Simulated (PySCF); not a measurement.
C5H10F2OSi

Input file:

```
{"job": {"kind": "nmr", "xc": "PBE0", "basis": "pcSseg-1"}, "charge": 0, "multiplicity": 1}
C      2.292999    -0.689088     0.728244
C      1.026563    -0.327472    -0.016587
C      0.644106     1.145842     0.139297
Si    -1.052724     1.505844    -0.609693
C     -2.023644    -0.017739    -0.001770
F     -3.237815    -0.190801    -0.631752
C     -1.176862    -1.269385    -0.186807
F     -0.962844    -1.452480    -1.533616
O      0.015374    -1.206045     0.491629
H      2.165629    -0.509312     1.806712
H      2.533427    -1.751806     0.580649
H      3.136550    -0.082293     0.369187
H      1.162610    -0.552434    -1.088691
H      0.620566     1.404399     1.212486
H      1.418380     1.778874    -0.324321
H     -1.015028     1.558461    -2.098573
H     -1.655488     2.764805    -0.080726
H     -2.200003     0.082688     1.085108
H     -1.714087    -2.160044     0.181842
```

Launched as:

```sh
OMP_NUM_THREADS=1 python probes_run.py task.json out
```

Geometry: PBE0-D3(BJ)/def2-SVP.

These are results of PySCF, PBE0/pcSseg-1, SCF density, gas phase, non-relativistic, not measurements.

> Predict the electron density and electron localisation function between the atoms.

C–O (1.37 Å): the density is about 2.3 e/Å³ at the midpoint, with its minimum of 2 e/Å³ about 0.5 Å from C; the ELF peaks at about 0.90 between the atoms, as expected for a shared but strongly polarised pair.
C–F (1.38 Å): ρ at the midpoint is about 2.1 e/Å³, with its minimum of 1.6 e/Å³ about 0.5 Å from C; the ELF peaks at about 0.85 between the atoms (a polar covalent bond).
C–C (1.52 Å): ρ at the midpoint is about 1.8 e/Å³; the ELF peaks at about 0.95 between the atoms; a covalent bond.

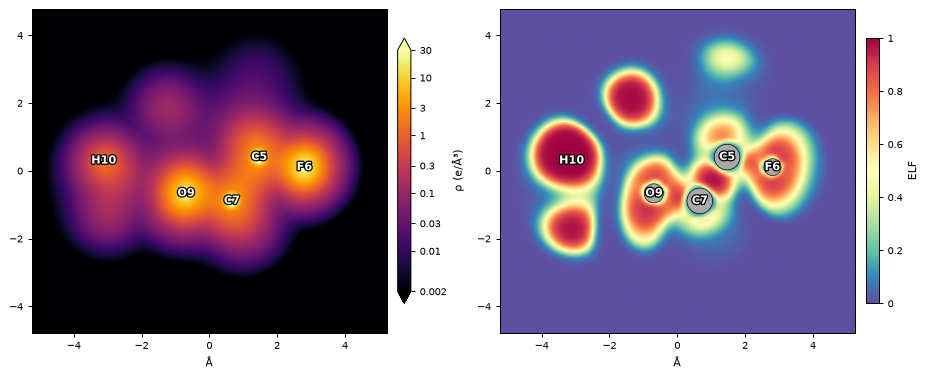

Computed electron density and electron localisation function on the plane of atoms C5, C7 and O9, in this order. Grey discs cover the atomic cores in the ELF map. 

Timing: the PBE0/pcSseg-1 NMR shielding run behind this (19 atoms in its input) took 48 s on one thread of Arm Neoverse V1, with a peak memory of 0.98 GiB. The host was shared, so the time is rough.
